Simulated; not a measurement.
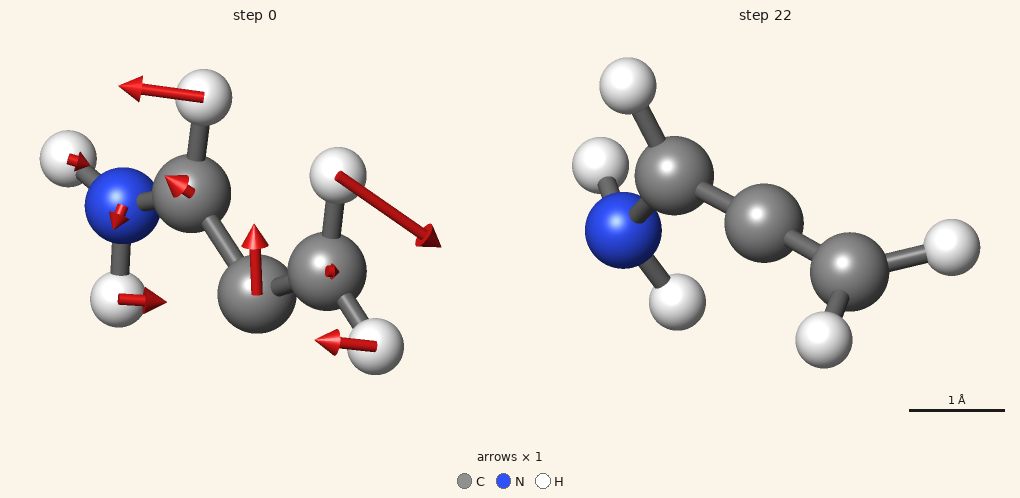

The structure of C3H5N before (left) and after (right) a relaxation, at one scale. The red arrows give the displacements, at their true length.

The picture is a ball-and-stick view, seen from a free direction.



Level of theory: RKS PBE-D4/def2-SVP.

Input file:
```yaml
crystal:
  periodic: [false, false, false]
  atoms:
    - {symbol: C, position_ang: [-0.194248, 1.384760, -0.570102]}
    - {symbol: C, position_ang: [0.039955, 0.387746, 0.277994]}
    - {symbol: C, position_ang: [0.022171, -1.012869, -0.132422]}
    - {symbol: N, position_ang: [0.233475, -2.027237, 0.599141]}
    - {symbol: H, position_ang: [-0.411332, 1.188838, -1.615494]}
    - {symbol: H, position_ang: [-0.177160, 2.421166, -0.255629]}
    - {symbol: H, position_ang: [0.278106, -3.046104, 0.616967]}
    - {symbol: H, position_ang: [-0.199155, -1.191627, -1.189458]}
    - {symbol: H, position_ang: [0.429057, -1.740888, 1.561134]}
basis:
  gaussian: {orbitals: def2-SVP}
hamiltonian: {xc: pbe, dispersion: d4}
relax: {f_tol: 0.03, max_steps: 250}
```

Launched with:
```bash
dft run in.yaml --threads 2 --pin off --events-out ev --progress --plain --max-ram 4352MiB
```

What changed between the two?

Answer. After 19 accepted moves (22 points after the start) the energy has fallen by 53.8 kcal/mol. The largest force component goes from 4.4 to 0.012 eV/Å. The line search rejected the trial steps at points 14, 17, 19 of the run, counted from 0. H5 moves most after the best rigid fit: 1.42 Å. Largest moves by element: H 1.42 Å, C 0.78 Å, N 0.28 Å. Some distances before and after: C3–N4 1.268 → 1.403 Å, C2–C3 1.460 → 1.328 Å, C1–H6 1.083 → 1.108 Å, C1–H5 1.086 → 1.107 Å. Bond angles that change, for instance: C1–C2–C3 122.5° → 177.7°, C3–N4–H7 144.7° → 113.6°, H7–N4–H9 104.8° → 110.7°.

Timing: a run of the calculation behind this (9 atoms in its input) took 49 s on 2 threads of Intel Xeon Platinum 8259CL. The host was shared, and the program was a development build.
